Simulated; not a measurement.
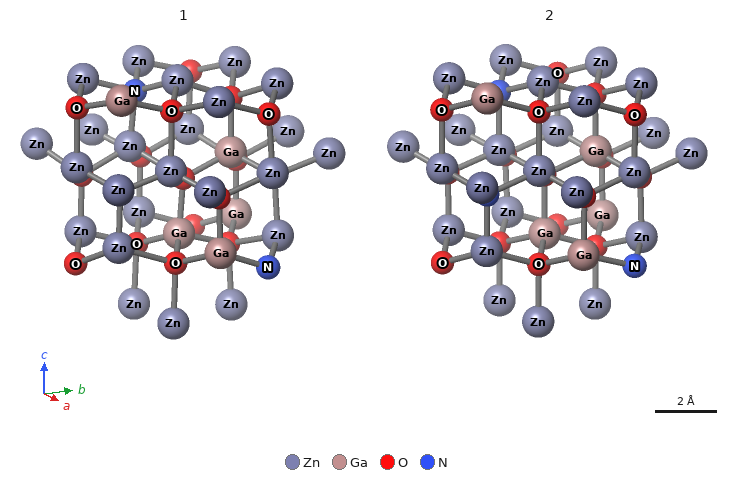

Two geometries of solid Zn₄₂Ga₆O₄₂N₆ (a generated structure), drawn at one scale. One is the start of a relaxation, the other its converged end. A ball-and-stick model of the atoms within 5.0 Å of the atom that moves most (axes of the cell of the calculation), seen slightly off an axis.

All numbers below come from DFT, PBEsol, PAW, plane waves. Set-up: plane-wave cutoff 420 eV; k-point mesh 1 × 1 × 1; mesh shifted by (0.25, 0.25, 0.25); no spin polarisation; cell relaxed at fixed alpha, beta, gamma; force threshold 0.03 eV/Å; at most 80 steps.

### Which of the two is the end point?

Structure 1 is the relaxed one. The largest move relative to the cell is that of an O atom, 0.19 Å along [1 3 −3]. Largest moves by element: O 0.19 Å, Zn 0.17 Å, N 0.11 Å, Ga 0.11 Å. The volume changes by +0.9 %, with a 9.673 → 9.700 Å (+0.3 %), b 11.169 → 11.226 Å (+0.5 %), c 10.422 → 10.431 Å (+0.1 %). Among the contacts that change: O–Zn 1.961 → 2.246 Å, O–Zn 1.961 → 2.193 Å, O–Zn 1.999 → 2.206 Å, O–Zn 1.960 → 2.164 Å. Bond angles that change, for instance: Zn–O–Zn 111.8° → 100.2°, O–Zn–O 110.9° → 99.4°, O–Zn–O 110.9° → 100.6°. The space group stays P1 (No. 1). After 6 accepted moves (8 points after the start) the energy has fallen by 52.6 meV per atom. Largest force component: 2 eV/Å at the start, 0.0021 eV/Å at the end. The pressure goes from 0.98 to 0.00 GPa. The SCF was repeated twice at an unchanged geometry on a basis and grid sized afresh for the cell, which shifted the energy by 0.5 meV per atom at most.

The run behind this (96 atoms in its input) took 46 s (wall time) on one NVIDIA H100 GPU, with 4 threads of AMD EPYC 7R13. Launch command: `dft run in.yaml --threads 4 --pin off --max-ram 42750MiB --runs-dir r --events-out ev --progress --plain --backend cuda --devices 0, --max-vram 37GiB`. The host was shared, so the time is rough. The program was a development build.
